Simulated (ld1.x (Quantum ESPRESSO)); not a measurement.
# Pseudopotential generation for samarium: TM, PBE

Do these settings give a usable potential? It is generated, then checked for transferability, scattering, ghosts and hardness.

Method: ld1.x (Quantum ESPRESSO) 7.5, PBE, scalar-relativistic.

### Step 1. The atom and the settings

The settings as typed:

| Quantity | Value |
| --- | --- |
| element | samarium (Sm, Z = 62) |
| type | norm-conserving Troullier–Martins (Kleinman–Bylander form) |
| frozen core | [Xe] |
| valence charge | 8 |
| reference configuration | 4f6 5d0 6s2 6p0 |
| partial waves | 6s (bound): rc 3.05 bohr; 6p (bound, empty): rc 3.10 bohr; 4f (bound): rc 1.25 bohr; 5d (bound, empty): rc 2.95 bohr |
| local potential | the d channel |
| core correction | Bessel-smoothed model core inside 0.65 bohr |

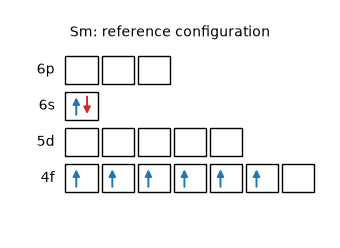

The outer shells as boxes. The arrows follow Hund's rule for the drawing; the calculation itself is spin-unpolarised.

An earlier all-electron run gives the scale for the radii.

All-electron outer shells of the reference configuration (PBE, scalar-relativistic, ld1.x):

```csv
shell,level (eV),outermost node (bohr),outermost maximum (bohr)
5s,-43.27,0.69,1.27
5p,-23.23,0.73,1.43
6s,-3.58,1.70,3.66
4f,-2.47,–,0.61
5d,-1.68,0.84,2.17
6p,-1.21,2.06,4.94
```

### Step 2. Generating the potential

Sm.in

```
 &input
   title='Sm', zed=62., rel=1, dft='PBE', iswitch=3,
   config='[Xe] 4f6 5d0 6s2 6p0',
   nld=4, rlderiv=3.35, eminld=-2.0, emaxld=5.0, deld=0.02
 /
 &inputp
   pseudotype=2, tm=.true., lloc=2,
   nlcc=.true., new_core_ps=.true., rcore=0.65,
   file_pseudopw='Sm.UPF', file_wfcaegen='ae.wfc', file_wfcncgen='nc.wfc', file_beta='beta', file_chi='chi'
 /
4
6S  1  0   2.00   0.00  3.05  3.05  0.0
6P  2  1   0.00   0.00  3.10  3.10  0.0
4F  4  3   6.00   0.00  1.25  1.25  0.0
5D  3  2   0.00   0.00  2.95  2.95  0.0
 &test
   configts(1)='4f6 5d0 6s2 6p0'
 /
```

The run is started by

```
$ ld1.x < Sm.in > Sm.out
```

Output in Sm.out (without the banner and most projector matrices):

```text
     Program LD1 v.7.5
     --------------------------- All-electron run ----------------------------

     Sm
     scalar relativistic calculation

     atomic number is 62.00
     dft =PBE   lsd =0 sic =0 latt =0  beta=0.20 tr2=1.0E-14
     Exchange-correlation= PBE
                           (   1   4   3   4   0   0   0)
     mesh =1259 r(mesh) =  99.27220 a.u. xmin = -7.00 dx = 0.01250
     1 Ry =  13.60569312 eV, c = 137.03599908

     n l     nl                  e(Ry)          e(Ha)          e(eV)
     1 0     1S 1( 2.00)     -3430.9348     -1715.4674    -46680.2466
     2 0     2S 1( 2.00)      -560.6449      -280.3224     -7627.9623
     2 1     2P 1( 6.00)      -500.0836      -250.0418     -6803.9843
     3 0     3S 1( 2.00)      -122.8350       -61.4175     -1671.2552
     3 1     3P 1( 6.00)      -103.9062       -51.9531     -1413.7157
     4 0     4S 1( 2.00)       -24.4078       -12.2039      -332.0844
     4 1     4P 1( 6.00)       -18.1886        -9.0943      -247.4685
     3 2     3D 1(10.00)       -78.2939       -39.1469     -1065.2424
     5 0     5S 1( 2.00)        -3.1802        -1.5901       -43.2685
     5 1     5P 1( 6.00)        -1.7074        -0.8537       -23.2302
     4 2     4D 1(10.00)        -9.4665        -4.7333      -128.7985
     4 3     4F 1( 6.00)        -0.1815        -0.0908        -2.4700
     5 2     5D 1( 0.00)        -0.1236        -0.0618        -1.6818
     6 0     6S 1( 2.00)        -0.2633        -0.1316        -3.5822
     6 1     6P 1( 0.00)        -0.0888        -0.0444        -1.2080

     final scf error:  7.6E-15 reached in  28 iterations

     Etot =  -20854.432852 Ry,  -10427.216426 Ha, -283739.013644 eV

     Ekin =   22293.799342 Ry,   11146.899671 Ha,  303322.592399 eV
     Encl =  -50769.955657 Ry,  -25384.977828 Ha, -690760.436536 eV
     Eh   =    8092.225354 Ry,    4046.112677 Ha,  110100.334843 eV
     Exc  =    -470.501892 Ry,    -235.250946 Ha,   -6401.504350 eV

     normalization and overlap integrals

     s(1S/1S) =  1.000000  <r> =   0.0227  <r2> =    0.0007  r(max) =   0.0144
     s(2S/2S) =  1.000000  <r> =   0.0970  <r2> =    0.0111  r(max) =   0.0819
     s(2P/2P) =  1.000000  <r> =   0.0855  <r2> =    0.0089  r(max) =   0.0662
     s(3S/3S) =  1.000000  <r> =   0.2549  <r2> =    0.0742  r(max) =   0.2341
     s(3P/3P) =  1.000000  <r> =   0.2533  <r2> =    0.0743  r(max) =   0.2283
     s(4S/4S) =  1.000000  <r> =   0.5791  <r2> =    0.3785  r(max) =   0.5408
     s(4P/4P) =  1.000000  <r> =   0.6132  <r2> =    0.4276  r(max) =   0.5615
     s(3D/3D) =  1.000000  <r> =   0.2310  <r2> =    0.0627  r(max) =   0.1869
     s(5S/5S) =  1.000000  <r> =   1.4099  <r2> =    2.2375  r(max) =   1.2654
     s(5P/5P) =  1.000000  <r> =   1.6611  <r2> =    3.1415  r(max) =   1.4339
     s(4D/4D) =  1.000000  <r> =   0.6707  <r2> =    0.5221  r(max) =   0.5903
     s(4F/4F) =  1.000000  <r> =   1.0194  <r2> =    1.4728  r(max) =   0.6129
     s(5D/5D) =  1.000000  <r> =   3.3473  <r2> =   14.1568  r(max) =   2.1660
     s(6S/6S) =  1.000000  <r> =   4.3206  <r2> =   21.2266  r(max) =   3.6615
     s(6P/6P) =  1.000000  <r> =   6.0658  <r2> =   42.3694  r(max) =   4.9425

     ------------------------ End of All-electron run ------------------------

     --------------------- Generating NC pseudopotential ---------------------

      Generating local pot.: lloc=2, matching radius rcloc =   2.9500

      Computing core charge for nlcc:

       r > 0.65 : true rho core
      Core charge pseudized with two Bessel functions
      Integrated core pseudo-charge :  33.27

      Wfc   6S  rcut= 3.074  Using Troullier-Martins method

      Wfc   6P  rcut= 3.074  Using Troullier-Martins method

      Wfc   4F  rcut= 1.250  Using Troullier-Martins method

     ------------------- End of pseudopotential generation -------------------

     [... the all-electron block is printed once more ...]


     Computing logarithmic derivative in   3.33387
     Computing logarithmic derivative in   3.33387
     Computing the partial wave expansion
     R is outside the sphere for l=    0 j= 0.00
     R is outside the sphere for l=    1 j= 0.00
       no projector for channel:   2
     R is outside the sphere for l=    3 j= 0.00

     ---------------------- Testing the pseudopotential ----------------------

     Sm
     scalar relativistic calculation

     atomic number is 62.00   valence charge is  8.00
     dft =PBE   lsd =0 sic =0 latt =0  beta=0.20 tr2=1.0E-14
     mesh =1259 r(mesh) =  99.27220 xmin = -7.00 dx = 0.01250

     n l     nl             e AE (Ry)        e PS (Ry)    De AE-PS (Ry)
     4 3     4F   1( 6.00)       -0.18154       -0.18152       -0.00002
     3 2     5D   1( 0.00)       -0.12361       -0.12361       -0.00000
     1 0     6S   1( 2.00)       -0.26329       -0.26329        0.00000
     2 1     6P   1( 0.00)       -0.08879       -0.08879       -0.00000

     eps = 8.7E-15  iter =  8

     Etot =  -20854.432852 Ry,  -10427.216426 Ha, -283739.013644 eV
     Etotps =  -138.889890 Ry,     -69.444945 Ha,   -1889.693219 eV

     Ekin =     152.349725 Ry,      76.174862 Ha,    2072.823599 eV
     Encl =     -93.944410 Ry,     -46.972205 Ha,   -1278.178816 eV
     Ehrt =      39.878318 Ry,      19.939159 Ha,     542.572155 eV
     Ecxc =    -115.949972 Ry,     -57.974986 Ha,   -1577.579739 eV
     (Ecc =     -98.077453 Ry,     -49.038727 Ha,   -1334.411733 eV)
     Epseu=    -121.223550 Ry,     -60.611775 Ha,   -1649.330418 eV

     ---------------------- End of pseudopotential test ----------------------
```

Run time: 2.7 s. Hardware: 1 thread of Intel Xeon 6975P-C, shared host. This counts the later configuration tests of the new file too.

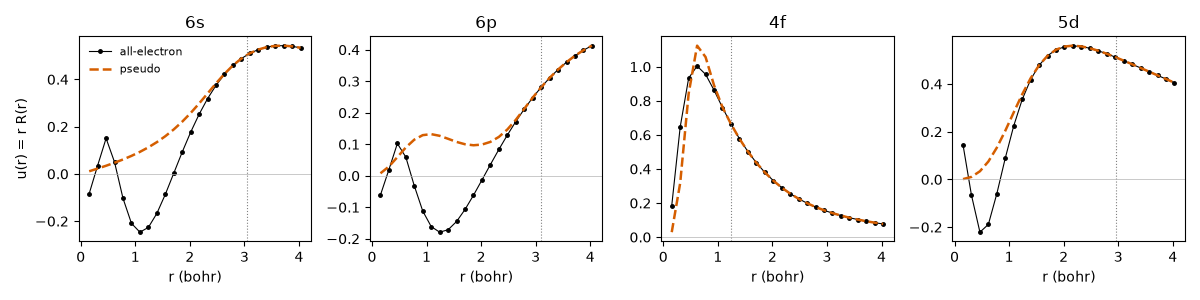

Bound waves of the atom and their pseudo partners (6s, 6p, 4f, 5d), with the matching radii dotted. The curves join 26 sampled radii, too few to resolve the innermost nodes.

(Part 1 of 2 ends here.)
